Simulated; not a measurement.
CH$_{8}$OSSi$_{2}$: several calculations on one system

### Relaxation

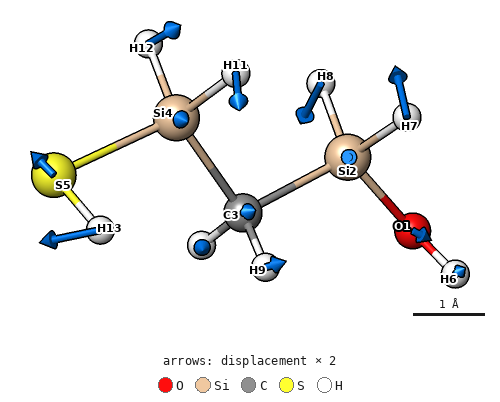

A relaxation of CH8OSSi2. The starting structure is drawn; blue arrows show the displacements, magnified 2 times. The two geometries are superimposed by the best rigid fit.

Style: ball-and-stick. Shown at a tilt.

The run was meant to prepare an end point of a later path (torsion) calculation, from a guessed geometry; whether the relaxed structure still is that end point isn't judged here.

Computed with an electronic-structure code, RKS PBE-D4/6-31G*.

The input:
```yaml
crystal:
  periodic: [false, false, false]
  atoms:
    - { symbol: O, position_ang: [-2.3765, 1.2984, 1.0171] }
    - { symbol: Si, position_ang: [-1.338, 0.1001, 0.8355] }
    - { symbol: C, position_ang: [-0.1059, 0.4579, -0.4764] }
    - { symbol: Si, position_ang: [1.09, -1.0169, -0.5169] }
    - { symbol: S, position_ang: [2.5398, -0.7008, -2.01] }
    - { symbol: H, position_ang: [-2.1333, 2.1247, 1.5235] }
    - { symbol: H, position_ang: [-0.6507, -0.051, 2.1578] }
    - { symbol: H, position_ang: [-2.0552, -1.112, 0.52] }
    - { symbol: H, position_ang: [0.499, 1.3758, -0.1736] }
    - { symbol: H, position_ang: [-0.5509, 0.6291, -1.4078] }
    - { symbol: H, position_ang: [1.7028, -1.2352, 0.8012] }
    - { symbol: H, position_ang: [0.2948, -2.2468, -0.8781] }
    - { symbol: H, position_ang: [3.1043, 0.342, -1.3775] }
basis:
  gaussian: { orbitals: "6-31G*" }
hamiltonian:
  xc: pbe
  dispersion: d4
relax:
  f_tol: 0.015
  max_steps: 40
```

Launched with:
```bash
dft run input.yaml --threads 2 --pin off --max-ram 3072MiB --backend cpu --events-out ev --progress --plain --runs-dir out
```

> Describe the change and its energy.

Over 18 accepted moves (19 points after the start) the energy falls by 42.7 kJ/mol. The largest force component goes from 3.1 to 0.0033 eV/Å. The line search rejected the trial step at point 5 of the run, counted from 0. The forces were under the threshold at step 8 (counted from 0), but the run went on from there. The atom that moves furthest after the best rigid fit is H8 (0.51 Å). Largest moves by element: H 0.51 Å, S 0.27 Å, Si 0.18 Å, O 0.17 Å, C 0.16 Å. Among the contacts that change: O1–Si2 1.596 → 1.682 Å, Si4–S5 2.105 → 2.168 Å, C3–H10 1.046 → 1.105 Å, Si2–C3 1.835 → 1.891 Å. Among the angles between lasting bonds that change: Si2–O1–H6 121.3° → 114.7°, S5–Si4–H12 108.4° → 102.9°, O1–Si2–H7 105.9° → 111.4°.

### Relaxation

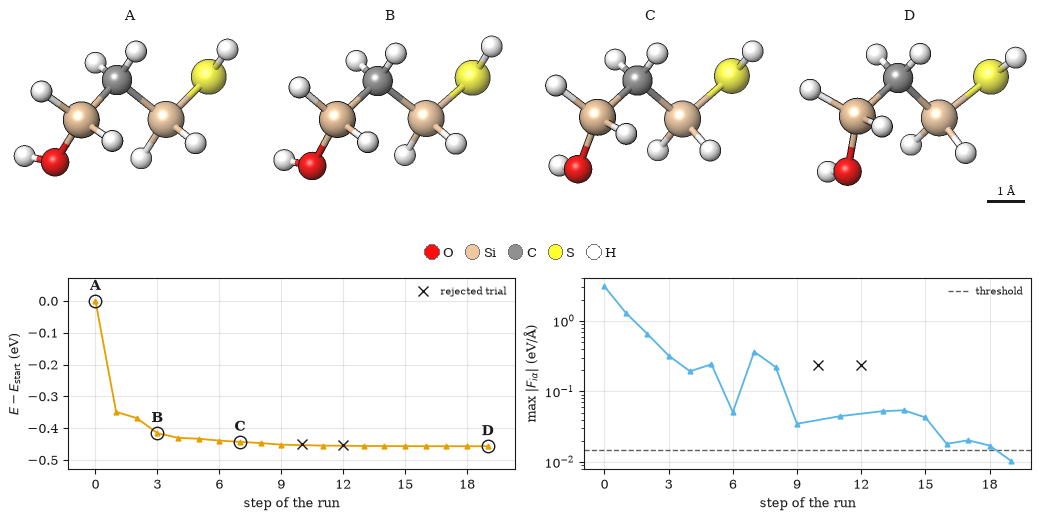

Frames of a relaxation of CH₈OSSi₂, marked on the history of the run. A ball-and-stick model, seen from a free direction.

The run was meant to prepare an end point of a later path (torsion) calculation, from a guessed geometry; whether the relaxed structure still is that end point isn't judged here.

All numbers below come from an electronic-structure code, RKS PBE-D4/6-31G*.

Input
```yaml
crystal:
  periodic: [false, false, false]
  atoms:
    - { symbol: O, position_ang: [-2.3765, 1.2984, 1.0171] }
    - { symbol: Si, position_ang: [-1.338, 0.1001, 0.8355] }
    - { symbol: C, position_ang: [-0.1059, 0.4579, -0.4764] }
    - { symbol: Si, position_ang: [-1.07554, 0.63762, -2.09947] }
    - { symbol: S, position_ang: [0.2608, 1.06512, -3.66874] }
    - { symbol: H, position_ang: [-2.1333, 2.1247, 1.5235] }
    - { symbol: H, position_ang: [-0.6507, -0.051, 2.1578] }
    - { symbol: H, position_ang: [-2.0552, -1.112, 0.52] }
    - { symbol: H, position_ang: [0.5824, -0.44383, -0.59154] }
    - { symbol: H, position_ang: [0.46867, 1.30656, -0.26548] }
    - { symbol: H, position_ang: [-1.87209, -0.56684, -2.37396] }
    - { symbol: H, position_ang: [-2.01965, 1.80418, -1.94692] }
    - { symbol: H, position_ang: [0.86212, -0.13552, -3.61353] }
basis:
  gaussian: { orbitals: "6-31G*" }
hamiltonian:
  xc: pbe
  dispersion: d4
relax:
  f_tol: 0.015
  max_steps: 40
```

Launched with:
```bash
dft run input.yaml --threads 2 --pin off --max-ram 3072MiB --backend cpu --events-out ev --progress --plain --runs-dir out
```

Q: Describe the path.

A: The energy falls by 0.456 eV in 17 accepted moves (19 points after the start). Largest force component: 3.1 eV/Å at the start, 0.01 eV/Å at the end. The line search rejected the trial steps at points 10, 12 of the run, counted from 0. The atom that moves furthest after the best rigid fit is H6 (0.77 Å). Largest moves by element: H 0.77 Å, O 0.50 Å, Si 0.24 Å, C 0.13 Å, S 0.08 Å. Near-neighbour distances that change, for instance: O1–Si2 1.596 → 1.687 Å, Si4–S5 2.105 → 2.172 Å, C3–H10 1.046 → 1.105 Å, Si2–C3 1.835 → 1.892 Å. Among the angles between lasting bonds that change: Si2–O1–H6 121.3° → 115.0°, S5–Si4–H12 108.4° → 102.4°, O1–Si2–H7 105.9° → 111.5°. Among other motions, groups turn about Si2–C3 by about 30°. Cost: 55 s on 2 threads of Intel(R) Xeon(R) Platinum 8259CL CPU @ 2.50GHz (Skylake/Cascade Lake), on a shared host, peak memory 0.18 GiB. From step 0 to 3: H atoms move most (0.20 Å), energy −0.415 eV. From step 3 to 7: H6 moves most (0.45 Å), energy −0.027 eV. From step 7 to 19: H atoms move most (0.29 Å), energy −0.014 eV.

### Path

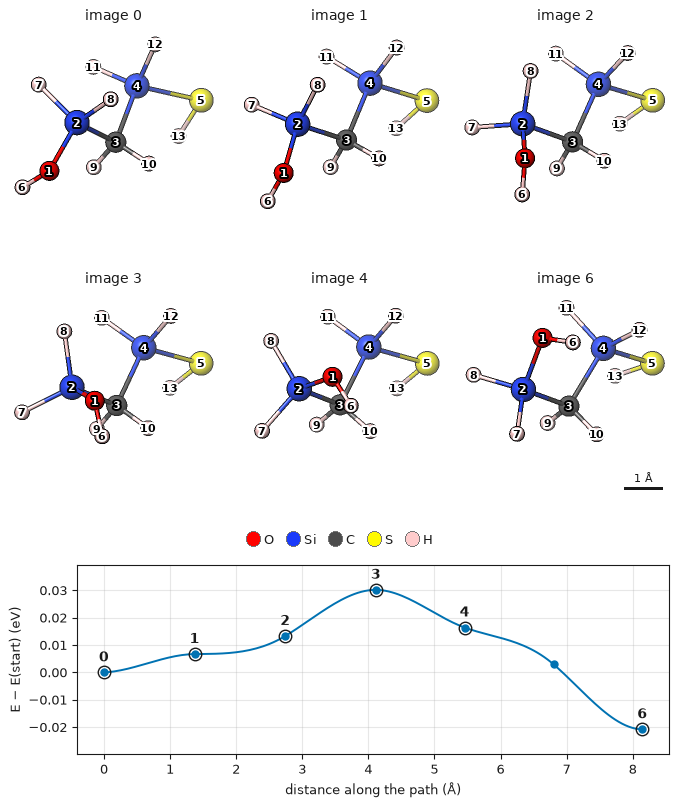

A search for the minimum-energy path of CH8OSSi2 by the nudged elastic band. Images are numbered from 0 (start) to 6 (end). Style: ball-and-stick. Shown from a free direction.

Theory: RKS PBE-D4/6-31G*. Settings: 5 movable images; climbing image; force threshold 0.03 eV/Å; iteration limit 60; starting path through a guess of the saddle point.

> What happens along the path, and what is the barrier?

The motion is a rotation about the Si2–C3 bond by about 160°. No bond forms or breaks between the ends. Forward barrier 0.030 eV, backward barrier 0.051 eV, with image 3 at the top; the reaction energy is −0.021 eV. The band is converged. At the top, the vibrational analysis gives one imaginary mode (45i cm⁻¹), as a transition state must have.
